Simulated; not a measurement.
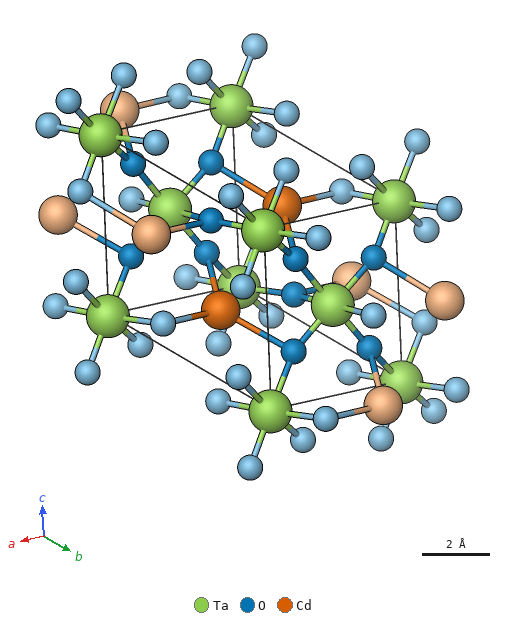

The input geometry (ball-and-stick view of the cell of the calculation, seen at an oblique angle; neighbours outside the cell are drawn fainter).

**TaCdO3: single-point calculation**

- system: TaCdO3 (P1, 10 atoms in the cell)
- method: DFT, LDA, plane waves, PAW, no spin polarisation

The structure is a generated one, with these elements put on the sites of a known structure type; it need not be a known phase. Figures and captions count atoms from 1; the log counts them from 0 in places.

Output
```
Engine: dft, aarch64-unknown-linux-gnu
Pseudopotentials: kind: paw
Pseudopotential: Ta, paw, valence charge 13, recommended cutoff 420 eV (normal), Ta.paw
Pseudopotential: O, paw, valence charge 6, recommended cutoff 420 eV (normal), O.paw
Pseudopotential: Cd, paw, valence charge 20, recommended cutoff 420 eV (normal), Cd.paw
Functional definition: SPW92
  exchange = slater_x
  correlation = pw_c
Crystal: 10 atoms, lattice volume = 123.283 Å³
Basis set: ecut = 420 eV, 2411 PW (Γ)
Bands: 62, of which v1, the nominal top of the filled ones, is band 51 counted from 1 (50 counted from 0)
Symmetry: 1 space group operations
Space group: P1 (ITA 1), of the structure as read, at distance tolerance 5.0e-5 Å
k-points: 42 of 80 (time reversal used)
Non-local potential: Ta, projectors of the file, l = 0: 3, l = 1: 2, l = 2: 2, l = 3: 1
Non-local potential: O, projectors of the file, l = 0: 2, l = 1: 2, l = 2: 1
Non-local potential: Cd, projectors of the file, l = 0: 3, l = 1: 2, l = 2: 2, l = 3: 1
PAW form: soft (Blöchl's): semilocal exchange-correlation on the pseudo side does not see the compensation charge
PAW frozen core: Ta, regenerated for the run's functional, and the local potential with it (the file was generated under x = pbe(κ = 0.804, μ = 0.2195149727645171), c = pbe(β = 0.06672455060314922))
PAW frozen core: O, regenerated for the run's functional, and the local potential with it (the file was generated under x = pbe(κ = 0.804, μ = 0.2195149727645171), c = pbe(β = 0.06672455060314922))
PAW frozen core: Cd, regenerated for the run's functional, and the local potential with it (the file was generated under x = pbe(κ = 0.804, μ = 0.2195149727645171), c = pbe(β = 0.06672455060314922))
PAW one-centre angular grid: Ta, 590 points (default); XC on 64 Gauss nodes
PAW one-centre angular grid: O, 110 points (default); XC on 64 Gauss nodes
PAW one-centre angular grid: Cd, 590 points (default); XC on 64 Gauss nodes
Initial density: superposition of atomic densities (neutral atoms: chi_scale 0, normalization atom), corrected by the library's trained network
Initial wavefunctions: pseudopotential atomic-orbital guess
Functional: x = slater, c = lda
SCF iter   1: F=—  HF=-38937.525874 eV  |F-HF|=—  |Δ(HF+E_count)|=         —  Δρ=2.18e-2  dr2=6.46e-1  ethr=1.77e-3  ⟨swp⟩=5.8  Hψ=8945  notcnv=0  defer=12
preconditioner: auto → Kerker (q_TF=auto, 2.643 Å⁻¹)  [metal: Δε(μ)=0.006 eV  Ē_g=11.535 eV  σ=0.034 eV  W_gap=0.04  n_scr=42 (ndim 8)  ℏωp=28.0 eV  f_vac=0.000  D(μ)=3.34/eV (n_scr^D=16)]
SCF iter   2: F=—  HF=-38937.392878 eV  |F-HF|=—  |Δ(HF+E_count)|=   1.33e-1  Δρ=5.41e-3  dr2=2.08e-2  ethr=6.33e-4  ⟨swp⟩=2.1  Hψ=3905  notcnv=0  defer=149
SCF iter   3: F=—  HF=-38937.387964 eV  |F-HF|=—  |Δ(HF+E_count)|=   4.91e-3  Δρ=2.63e-3  dr2=6.79e-3  ethr=2.04e-5  ⟨swp⟩=2.1  Hψ=3697  notcnv=0  defer=149
SCF iter   4: F=—  HF=-38937.386552 eV  |F-HF|=—  |Δ(HF+E_count)|=   1.41e-3  Δρ=1.34e-3  dr2=2.06e-3  ethr=6.66e-6  ⟨swp⟩=1.0  Hψ=2455  notcnv=0  defer=149
SCF iter   5: F=—  HF=-38937.385961 eV  |F-HF|=—  |Δ(HF+E_count)|=   5.91e-4  Δρ=3.16e-4  dr2=1.22e-4  ethr=2.02e-6  ⟨swp⟩=2.0  Hψ=3282  notcnv=0  defer=149
SCF iter   6: F=—  HF=-38937.385920 eV  |F-HF|=—  |Δ(HF+E_count)|=   4.10e-5  Δρ=4.65e-5  dr2=4.02e-6  ethr=1.20e-7  ⟨swp⟩=2.0  Hψ=3610  notcnv=0  defer=149
SCF iter   7: F=—  HF=-38937.385927 eV  |F-HF|=—  |Δ(HF+E_count)|=   6.85e-6  Δρ=8.30e-6  dr2=1.53e-7  ethr=3.94e-9  ⟨swp⟩=2.0  Hψ=3601  notcnv=0  defer=149
SCF iter   8: F=-38937.385927 eV  HF=-38937.385927 eV  |F-HF|=1.26e-8  |Δ(HF+E_count)|=   3.23e-8  Δρ=2.75e-6  dr2=1.81e-8  ethr=9.80e-11  ⟨swp⟩=9.3  Hψ=9454  notcnv=0
SCF 1 converged in 8 iterations: F = -38937.385927 eV  dr2 = 1.81e-8
  greatest PAW one-centre occupation: 1.000 electrons in one spin orbital (limit 2), on the Ta atom at site 0 (counted from 0), in its partial waves of l = 0
```

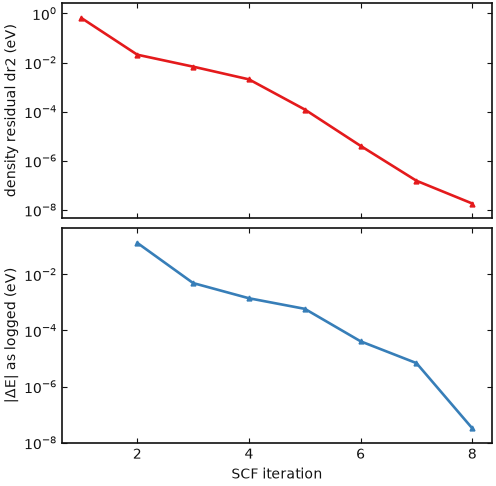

Convergence of the self-consistent field: density residual dr2 and size of the energy change against the SCF iteration. The residual falls at every step.

```
SCF converged after 8 iterations
Free energy (F): -38937.385927 eV
Harris-Foulkes:  -38937.385927 eV  (|F-HF|=1.26e-8)
Internal energy: -38937.369622 eV  (E = F + TS)
E sigma→0 (E₀):  -38937.377774 eV
Entropy (-TS):   -0.016305 eV (-1.631 meV/atom)
Fermi energy:    14.011648 eV
--- Per-component energies (eV) ---
  E_band       = -1101.994708
  E_kinetic    = 2786.067202
  E_local      = -9031.844827  (includes V_loc(G=0)·N_el)
  E_nonlocal   = 423.904782
  E_hartree    = 3835.881334
  E_xc         = -1216.711883
  E_vxc        = -1406.303009  (∫ρ·V_xc dr)
  E_paw        = -25078.787236  (= ΣΔE_a)
  E_vpaw       = -1545.596655  (= ΣTr[D̂ρ^β])
  E_aug_tail   = 0.015149  (compensation charges beyond the density's cutoff)
  E_ewald      = -10658.526615
  E_core_change = 2.632472  (= ΣΔE_core)
  E_smearing   = -0.016305  (= −TS)
  E_closure    = -0.000000  (closes the sum)
  Σ components = -38937.385927   (vs F -38937.385927, Δ=0.00e0)
--- Forces (eV/Å), atoms counted from 1 ---
  atom   1  Ta    -0.80900165    -0.80358725     1.61392500
  atom   2  Ta     0.11692605     0.28425016     0.31614743
  atom   3  O      0.06936373    -0.53179985    -0.34658956
  atom   4  O      0.86649500     0.68140627    -0.36978269
  atom   5  O     -0.85093048     0.36944591    -0.33791800
  atom   6  O      0.91252765     0.43411706    -0.34188176
  atom   7  O     -0.16016421    -0.82253995    -0.25056449
  atom   8  O     -0.20570189     0.31390038    -0.28656359
  atom   9  Cd    -0.04277532     0.03390626    -0.02003740
  atom  10  Cd     0.10326349     0.04088814     0.02325951
  max |Σ_I F_I| component: 1.29e-5 eV/Å
--- Stress (GPa, compression-positive) ---
        1.781684       5.337729      -6.615838
        5.337729      -4.280414      -3.193185
       -6.615838      -3.193185      -3.669646
  P = ⅓ Tr σ = -2.0561 GPa (-20.561 kbar)
--- Band table (eV; the first three rows and the last of 42) ---
  k-point 0: bands = ["-88.9421", "-88.9105", "-55.9115", "-55.9052", "-50.1107", "-50.0990", "-50.0877", "-50.0831", "-50.0584", "-50.0500", "-22.7511", "-22.6065", "-22.5458", "-22.5398", "-22.4833", "-22.4741", "-6.7905", "-5.8893", "-5.5959", "-4.9246", "-4.8749", "-4.8280", "4.6753", "4.7160", "4.7697", "4.8496", "4.8575", "4.8782", "4.9104", "4.9393", "4.9638", "5.0468", "5.2116", "5.7741", "5.8016", "5.9439", "6.1887", "6.2813", "7.5832", "7.8018", "8.1611", "8.9636", "9.3830", "9.4654", "9.6123", "9.8943", "9.9892", "10.0768", "10.5427", "10.5997", "12.2522", "13.4292", "13.6897", "13.9304", "14.0145", "16.7034", "17.1005", "17.4136", "18.2807", "18.9823", "19.8180", "20.3489"]
  k-point 1: bands = ["-88.9421", "-88.9105", "-55.9114", "-55.9053", "-50.1107", "-50.0990", "-50.0877", "-50.0831", "-50.0584", "-50.0500", "-22.7319", "-22.6260", "-22.5365", "-22.5203", "-22.5048", "-22.4836", "-6.5024", "-5.7096", "-5.3943", "-5.3670", "-5.0936", "-4.9812", "4.6348", "4.6484", "4.6855", "4.7605", "4.7813", "4.8042", "4.8247", "4.8678", "4.9166", "4.9939", "5.6647", "6.0654", "6.2470", "6.5600", "6.8866", "6.9484", "7.1499", "7.4961", "7.6647", "8.2201", "8.6897", "8.9678", "9.4287", "9.6176", "9.8401", "10.0932", "10.2701", "10.4197", "13.1537", "14.1380", "14.4345", "14.9163", "15.0684", "16.0886", "16.5818", "16.8882", "18.5962", "18.7082", "19.3363", "19.5796"]
  k-point 2: bands = ["-88.9421", "-88.9105", "-55.9113", "-55.9053", "-50.1107", "-50.0990", "-50.0877", "-50.0831", "-50.0584", "-50.0500", "-22.6927", "-22.6660", "-22.5380", "-22.5184", "-22.5023", "-22.4872", "-6.1158", "-5.8354", "-5.5094", "-5.3616", "-5.2525", "-5.0507", "4.6438", "4.6549", "4.7000", "4.7139", "4.7300", "4.7433", "4.8303", "4.8368", "4.9184", "4.9665", "6.2204", "6.4640", "6.5134", "6.7582", "6.8994", "6.9696", "7.2777", "7.3884", "7.4883", "7.5926", "8.1040", "8.4934", "9.5488", "9.7522", "9.8830", "10.0647", "10.1520", "10.2537", "13.7333", "14.1673", "15.1535", "15.4124", "15.7339", "15.8644", "16.0441", "16.2855", "18.2631", "18.5628", "19.3106", "19.5995"]
  k-point 41: bands = ["-88.9421", "-88.9105", "-55.9114", "-55.9053", "-50.1107", "-50.0990", "-50.0877", "-50.0831", "-50.0584", "-50.0500", "-22.7543", "-22.6041", "-22.5559", "-22.5508", "-22.4724", "-22.4649", "-6.5815", "-5.8357", "-5.7565", "-4.9817", "-4.8809", "-4.8294", "4.2876", "4.4675", "4.5204", "4.5849", "4.6531", "4.6693", "4.6900", "4.8873", "4.9963", "5.0317", "5.2566", "5.8035", "5.8760", "5.9539", "7.1414", "7.7480", "8.1851", "8.2410", "8.4556", "8.5484", "8.8284", "8.8688", "9.0923", "9.1926", "9.5417", "9.8591", "10.1330", "10.5058", "13.6108", "14.6579", "14.8625", "15.6227", "15.7246", "15.9551", "16.2258", "16.7116", "17.4946", "18.4886", "18.6672", "18.7786"]
```

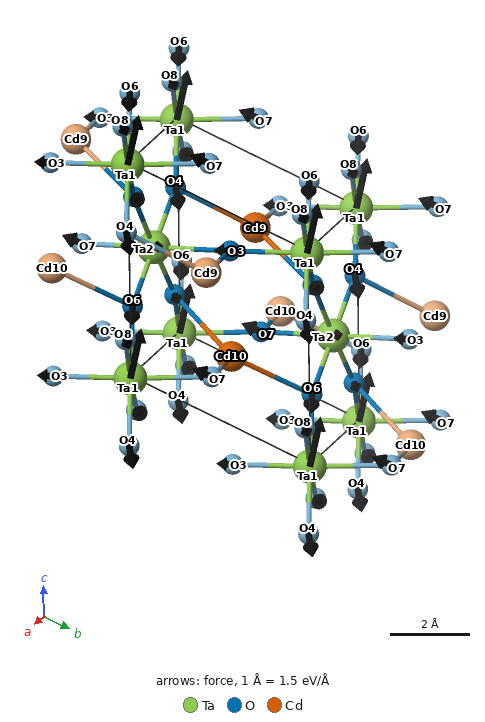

Forces on the atoms as black arrows (ball-and-stick view of the cell of the calculation, seen slightly off an axis; neighbours outside the cell are drawn fainter; atoms are numbered from 1 in the order of the input); the smallest are left out. The largest act on Ta1 (1.98 eV/Å); O4 (1.16 eV/Å); O6 (1.07 eV/Å); O5 (0.99 eV/Å), among others. The geometry is not a stationary point of this energy.

This output came from the following input.

The input
```yaml
crystal:
  lattice:
    - [5.44549895, -0.11518935, 0.10104697]
    - [-2.82250685, 4.91453043, -0.02266173]
    - [0.15007462, -3.21134604, 4.64645244]
  atoms:
    - { symbol: Ta, position: [0.004522, 0.998475, 0.989758] }
    - { symbol: Ta, position: [0.499189, 0.997545, 0.496435] }
    - { symbol: O, position: [0.812641, 0.512291, 0.758227] }
    - { symbol: O, position: [0.240061, 0.052209, 0.744905] }
    - { symbol: O, position: [0.702399, 0.944633, 0.754872] }
    - { symbol: O, position: [0.744004, 0.943035, 0.249775] }
    - { symbol: O, position: [0.206108, 0.512471, 0.251195] }
    - { symbol: O, position: [0.308454, 0.058321, 0.2596] }
    - { symbol: Cd, position: [0.253757, 0.500631, 0.745163] }
    - { symbol: Cd, position: [0.743732, 0.493422, 0.241485] }
kpoints:
  mp_grid: { grid: [4, 5, 4], shift: [0.0, 0.5, 0.0] }
magnetization:
  spin_polarized: false
scf:
  occupations: { method: fermi_dirac, width: 0.0339 }
  lower_state_search: "off"
hamiltonian:
  pseudopotentials: { kind: paw }
  xc: lda
basis:
  ecutwfc: 420
output:
  forces: true
  stress: true
  eigenvalues: true
```

Launch command:
```bash
dft run input.yaml --threads 1 --pin off --max-ram 2560MiB --backend cpu --events-out ev --progress --plain --runs-dir out
```

Results in brief

| quantity | value |
| --- | --- |
| outcome | converged |
| space group (tolerance 0.01 Å) | P1 (1) |
| electrons treated | 102 |
| free energy | −38937.3859 eV |
| Fermi energy | 14.012 eV |
| pressure | −2.06 GPa |
| largest force (length of the vector) | 1.976 eV/Å |
| hardware | 1 thread of Arm Neoverse V1, 24 GiB of memory available, shared host |
| wall time | 30 s |
| peak memory | 0.49 GiB |

Notes

Settings chosen away from the usual ones: scf.lower_state_search set to off. Spin–orbit coupling is left out, which matters for Ta.
